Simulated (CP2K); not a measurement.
# SnIF2 (SMILES [F][Sn]([F])[I]) at GFN2-xTB

What is the energy difference between two shapes of SnIF2 at GFN2-xTB? 

Program for the calculation: CP2K 2026.2.

4 further runs of the same task are left out: 4 set aside as unsound or not needed.

## (1) The structure to begin with

SnIF2: 4 atoms, total charge 0, spin state doublet. SMILES: `[F][Sn]([F])[I]`. The shape comes from GFN2-xTB, which is rough for such elements, and wasn't checked as a minimum.

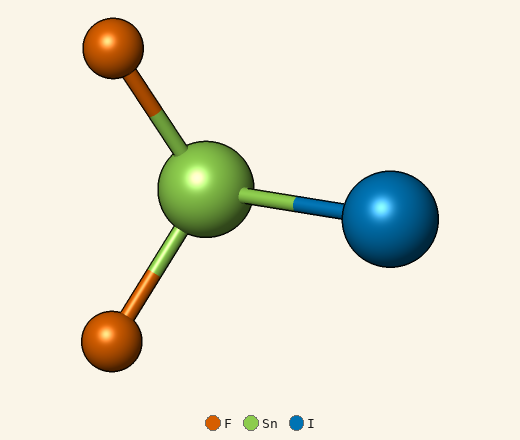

Viewed from a chosen angle; fluorine orange, tin green, iodine blue.

## (2) Energy and gradient at GFN2-xTB

The input, molecule.xyz:

```xyz
4

F     -0.995710    -0.485580     1.804410
Sn     0.306820     0.384430     0.354650
F      1.894700    -0.907090    -0.249360
I     -1.205800     1.008230    -1.909700
```

The input, job.inp:

```
&force_eval
 method Quickstep
 &dft
  multiplicity 2
  spin_polarized T
  &qs
   method XTB
   eps_default 1.0E-10
   &xtb
    gfn_type TBLITE
    &tblite
     method GFN2
    &end tblite
    check_atomic_charges F
   &end xtb
  &end qs
  &poisson
   periodic NONE
   poisson_solver ANALYTIC
  &end poisson
  # SCF settings
  &scf
   scf_guess ATOMIC
   eps_scf 1.0E-06
   max_scf 150
   added_mos 4
   &diagonalization
    algorithm STANDARD
   &end diagonalization
   &mixing
    method DIRECT_P_MIXING
    alpha 0.4
   &end mixing
   &smear ON
    method FERMI_DIRAC
    electronic_temperature [K] 300
   &end smear
  &end scf
  &print
   &moments
    periodic F
    reference COM
    max_moment 1
   &end moments
   &mo ON
    energies T
    occupation_numbers T
    ndigits 6
    &each
     qs_scf 0
    &end each
    add_last NUMERIC
   &end mo
   &hirshfeld OFF
   &end hirshfeld
  &end print
 &end dft
 &subsys
  &cell
   abc 15.1 13.9 15.7
   periodic NONE
  &end cell
  &topology
   coord_file_name molecule.xyz
   coord_file_format XYZ
   &center_coordinates
   &end center_coordinates
  &end topology
 &end subsys
 &print
  &forces ON
  &end forces
 &end print
&end force_eval
&global
 project job
 run_type ENERGY_FORCE
 print_level MEDIUM
&end global
```

Launch:

```
OMP_NUM_THREADS=1 cp2k.psmp job.inp > job.out
```

Output:

```text
CP2K| version string:                                       CP2K version 2026.2
 CP2K| Input file name                                                   job.inp

 GLOBAL| Basis set file name                                           BASIS_SET
 GLOBAL| Potential file name                                           POTENTIAL
 GLOBAL| Coordinate file name                                       molecule.xyz
 GLOBAL| Method name                                                        CP2K
 GLOBAL| Project name                                                        job
 GLOBAL| Run type                                                   ENERGY_FORCE
 GLOBAL| FFT library                                                       FFTW3
 GLOBAL| Diagonalization library                                       ScaLAPACK
 GLOBAL| Global print level                                               MEDIUM
 GLOBAL| Total number of message passing processes                             1
 GLOBAL| Number of threads for this process                                    1
 GLOBAL| CPU model name                                                  UNKNOWN

 CELL| Volume [angstrom^3]:                                          3295.273000
 CELL| Vector a [angstrom]:      15.100     0.000     0.000   |a| =    15.100000
 CELL| Vector b [angstrom]:       0.000    13.900     0.000   |b| =    13.900000
 CELL| Vector c [angstrom]:       0.000     0.000    15.700   |c| =    15.700000
 CELL| Angle (b,c), alpha [degree]:                                    90.000000
 CELL| Angle (a,c), beta  [degree]:                                    90.000000
 CELL| Angle (a,b), gamma [degree]:                                    90.000000
 CELL| Numerically orthorhombic:                                             YES
 CELL| Periodicity                                                          NONE

 GENERATE|  Preliminary Number of Bonds generated:                             0
 GENERATE|  Achieved consistency in connectivity generation.

                  #####   #####        #     #   #     #       #
                 #     # #     #      #    ##### #     #   # #####  ####
                 #     # #           #       #   ###   #       #   #    #
                 #     #  #####     #        #   #  #  #   #   #   ######
                 #   # #       #   #         #   #   # #   #   #   #
                 #    #  #     #  #          #   #  #  # # #   #    #   #
                  #### #  #####  #           #   ###   ##  #   #     ###

                                   GFN2-xTB
                                 Version 0.0

 xTB| Parameter file                                             xTB1_parameters
 xTB| Basis expansion STO-NG                                                   6
 xTB| Basis expansion STO-NG for Hydrogen                                      4
 xTB| Repulsive pair potential accuracy                               0.1000E-09
 xTB| Repulsive enhancement factor                                      0.000000
 xTB| Halogen interaction potential                                            T
 xTB| Halogen interaction potential cutoff radius                         20.000
 xTB| Nonbonded interactions                                                   F
 xTB| vdW potential type:                                              DFTD3(BJ)
 xTB| D3 Dispersion: Parameter                                         dftd3.dat
 xTB| Huckel constants ks kp kd                        1.850     2.250     2.000
 xTB| Huckel constants ksp k2sh                                  2.080     2.850
 xTB| Mataga-Nishimoto exponent                                            2.000
 xTB| Repulsion potential exponent                                         1.500
 xTB| Coordination number scaling kcn(s) kcn(p) kc     0.006    -0.003    -0.005
 xTB| Electronegativity scaling                                           -0.007
 xTB| Halogen potential scaling kxr kx2                          1.300     0.440
 xTB| SCC mixer:                                                       AUTO
 xTB| tblite accuracy:                                                 1.000E+00
 xTB| tblite SCC mixer damping:                                            0.400
 xTB| tblite SCC mixer iterations:                                           250
 xTB| tblite SCC mixer memory:                                               250
 xTB| tblite SCC mixer solver:                                         GVD
 xTB| tblite SCC mixer omega0:                                         1.000E-02
 xTB| tblite SCC mixer min weight:                                     1.000E+00
 xTB| tblite SCC mixer max weight:                                     1.000E+05
 xTB| tblite SCC mixer weight factor:                                  1.000E-02

 ATOMIC KIND INFORMATION

  1. Atomic kind: F                                     Number of atoms:       2

     Orbital Basis Set                                                 F _STO-4G

       Number of orbital shell sets:                                           2
       Number of orbital shells:                                               2
       Number of primitive Cartesian functions:                                8
       Number of Cartesian basis functions:                                    4
       Number of spherical basis functions:                                    4
       Norm type:                                                              3

     AE Potential information for                                       Fluorine
       Gaussian exponent of the core charge distribution:               3.858025
       Electronic configuration (s p d ...):                       2   5   0   0

[... 108 lines left out ...]
  Step     Update method      Time    Convergence         Total energy    Change
[... 65 lines left out ...]
  *** SCF run converged in    63 steps ***

  Core Hamiltonian energy:                                    -15.49381921325150
  Repulsive potential energy:                                   0.00242978047111
  Electrostatic energy:                                        -0.01827165711595
  Self-consistent dispersion energy:                           -0.00277981939702
  Non-self consistent dispersion energy:                        0.00000096602542
  Correction for halogen bonding:                               0.00000000000000
  Electronic entropic energy:                                  -0.00003791164224
  Fermi energy:                                                -0.45443550390969

  Total energy:                                               -15.51556733411227
  Total energy (extrapolated to T->0):                        -15.51554837829115

 MULLIKEN POPULATION ANALYSIS

 # Atom  Element  Kind  Atomic population (alpha,beta)   Net charge  Spin moment
      1   F          1           3.788330     3.533622    -0.321952     0.254708
      3   F          1           3.788206     3.533840    -0.322046     0.254366
      2   Sn         2           1.692109     1.655144     0.652747     0.036965
      4   I          3           3.729327     3.279422    -0.008749     0.449906
 # Total charge and spin        12.997972    12.002028     0.000000

 TB_DIPOLE| Dipole type                                             non-periodic
 TB_DIPOLE| Ref. Point [Bohr]      12.95340966      14.01834675      13.79640948
 TB_DIPOLE| Moment [a.u.]          -0.14888112       1.30499387      -0.47701168
 TB_DIPOLE| Moment [Debye]         -0.37841803       3.31696326      -1.21244263
 TB_DIPOLE| Derivative [a.u.]       0.00000000       0.00000000       0.00000000

 MO| ALPHA EIGENVALUES AND OCCUPATION NUMBERS
 MO|
 MO|  Index      Eigenvalue [a.u.]        Eigenvalue [eV]             Occupation
 MO|      1              -0.907489             -24.694045               1.000000
 MO|      2              -0.794742             -21.626019               1.000000
 MO|      3              -0.791395             -21.534941               1.000000
[... 22 lines of this table left out ...]
 MO|     26               0.608153              16.548686               0.000000
 MO| Sum:                                                              12.997972
 MO| E(Fermi):           -0.454436 a.u.        -12.365819 eV

 MO| BETA EIGENVALUES AND OCCUPATION NUMBERS
 MO|
 MO|  Index      Eigenvalue [a.u.]        Eigenvalue [eV]             Occupation
 MO|      1              -0.904787             -24.620516               1.000000
 MO|      2              -0.780994             -21.251934               1.000000
 MO|      3              -0.780215             -21.230727               1.000000
[... 12 lines of this table left out ...]
 MO|     16              -0.197769              -5.381560               0.000000
 MO| Sum:                                                              12.002028
 MO| E(Fermi):           -0.454436 a.u.        -12.365819 eV

 ENERGY| Total FORCE_EVAL ( QS ) energy [hartree]            -15.515567334112268

 FORCES| Atomic forces [hartree/bohr]
 FORCES|   Atom     x               y               z               |f|
 FORCES|      1 -2.67962990E-04 -9.86219875E-05  3.84906848E-04   4.79253318E-04
 FORCES|      2 -2.58403898E-04  2.52475912E-04 -4.46142584E-04   5.74073049E-04
 FORCES|      3  4.33690744E-04 -2.03307974E-04 -8.58920015E-05   4.86620211E-04
 FORCES|      4  9.26761447E-05  4.94540495E-05  1.47127737E-04   1.80779262E-04
 FORCES| Sum     1.08013641E-17  3.03305558E-17 -3.91125934E-17
 FORCES| Total atomic force                                       5.06597181E-17

 MEMORY| Estimated peak process memory [MiB]                                 140

 -------------------------------------------------------------------------------
 ----                             MULTIGRID INFO                            ----
 -------------------------------------------------------------------------------
 total grid count     :           930              cutoff [a.u.]            1.00

 -------------------------------------------------------------------------------
 -                                                                             -
 -                                T I M I N G                                  -
 -                                                                             -
 -------------------------------------------------------------------------------
 SUBROUTINE                       CALLS  ASD         SELF TIME        TOTAL TIME
                                MAXIMUM       AVERAGE  MAXIMUM  AVERAGE  MAXIMUM
 CP2K                                 1  1.0    0.004    0.004    0.223    0.223
 qs_forces                            1  2.0    0.000    0.000    0.212    0.212
 qs_energies                          1  3.0    0.000    0.000    0.209    0.209
 scf_env_do_scf                       1  4.0    0.000    0.000    0.203    0.203
 scf_env_do_scf_inner_loop           63  5.0    0.015    0.015    0.203    0.203
 qs_scf_new_mos                      63  6.0    0.001    0.001    0.153    0.153
 cp_dbcsr_plus_fm_fm_t              130  8.0    0.001    0.001    0.086    0.086
 calculate_dm_sparse                128  7.0    0.001    0.001    0.086    0.086
 dbcsr_multiply_generic             130  9.0    0.004    0.004    0.065    0.065
 make_m2s                           260 10.0    0.002    0.002    0.035    0.035
 copy_dbcsr_to_fm                   252  7.5    0.002    0.002    0.030    0.030
 qs_diis_b_step                      62  7.0    0.001    0.001    0.028    0.028
 dbcsr_complete_redistribute        511  9.2    0.012    0.012    0.025    0.025
 qs_ks_update_qs_env                 63  6.0    0.000    0.000    0.024    0.024
 rebuild_ks_matrix                   64  7.0    0.000    0.000    0.023    0.023
 -------------------------------------------------------------------------------

 -------------------------------------------------------------------------------
```

Wall time 0.58 s (1 thread of Arm Neoverse N1, shared host); peak memory 0.14 GiB.

(Part 1 of 2 ends here.)
